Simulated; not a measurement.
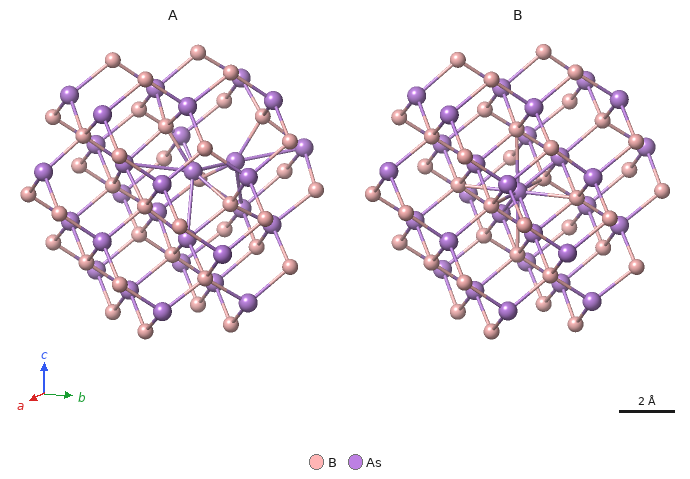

Two geometries of a defect cell of composition B$_{32}$As$_{33}$ (cell charge −3), drawn at one scale. One is the start of a relaxation, the other its converged end. A ball-and-stick model of the atoms within 5.8 Å of the atom that moves most (axes of the cell of the calculation (origin shifted)), seen slightly off an axis.

Theory: DFT, PBEsol, PAW, plane waves. Settings: plane-wave cutoff 420 eV; k-point mesh 1 × 1 × 1; mesh shifted by (0.25, 0.25, 0.25); collinear spin; atoms relaxed in a fixed cell; force threshold 0.03 eV/Å; at most 80 steps.

Q: Which of the two is the end point?

A: Structure A is the relaxed one. The atoms of the start lie slightly off their symmetric places, so part of the fall in energy undoes that. An As atom moves most: 1.14 Å along [0 1 1]. Largest moves by element: As 1.14 Å, B 0.42 Å. The cell doesn't change. Among the contacts that change: As–B 2.089 → 3.416 Å, As–B 2.395 → 3.311 Å, As–As 2.051 → 2.950 Å, As–B 2.396 → 3.286 Å. Bonds break, among them: As–As (2.05 → 2.95 Å), As–B (2.05 → 2.84 Å). Among the angles between lasting bonds that change: B–As–As 178.6° → 113.1°, B–As–As 56.3° → 110.2°, B–As–B 91.0° → 141.0°. After 17 geometry steps the energy has fallen by 10.433 eV per cell of the calculation. Largest force component: 6.2 eV/Å at the start, 0.024 eV/Å at the end. The program noted that the starting moments weren't kept. Cost: 23 s on 1 × NVIDIA GB300 Max-Q with 8 threads of Arm Neoverse-V2, peak memory 2 GiB.

Limits of the set-up: the cell is charged, on a uniform background, and energies carry no finite-size correction.
